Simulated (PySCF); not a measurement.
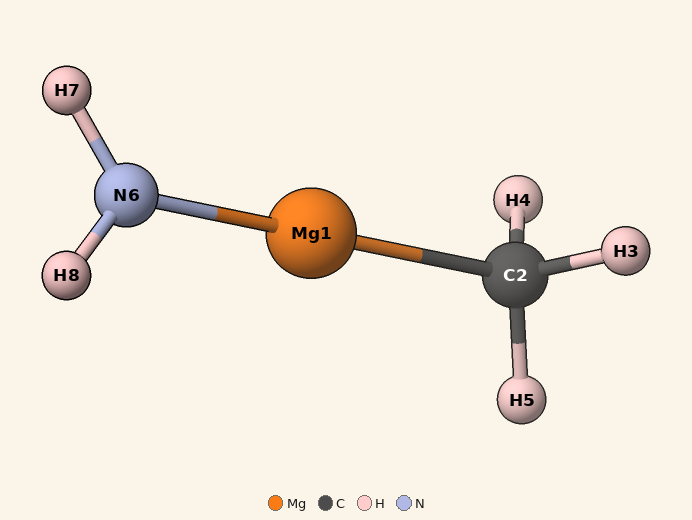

The geometry was computed by an optimisation with PBE0-D3(BJ)/def2-SVP. No frequency run is at hand to confirm it as a minimum. Method: B3LYP/pcJ-1 indirect spin-spin coupling, non-relativistic, gas phase (PySCF 2.14.0). Isotopes: 13C, 1H, 15N.

Give the spin–spin coupling constants of these pairs, with the number of bonds between them: C2/H4, C2/H3, C2/H5, N6/H8, C2/N6, H4/H5, C2/H8.

| pair | bonds apart | J (Hz) |
| --- | --- | --- |
| C2, H4 | 1 | 127.7 |
| C2, H3 | 1 | 129.0 |
| C2, H5 | 1 | 127.7 |
| N6, H8 | 1 | −69.8 |
| C2, N6 | 2 | −8.9 |
| H4, H5 | 2 | −14.1 |
| C2, H8 | 3 | 1.1 |

Run time: the B3LYP/pcJ-1 indirect spin-spin coupling run behind this (8 atoms in its input) needed 7.8 s of wall time on one thread (processor not recorded).
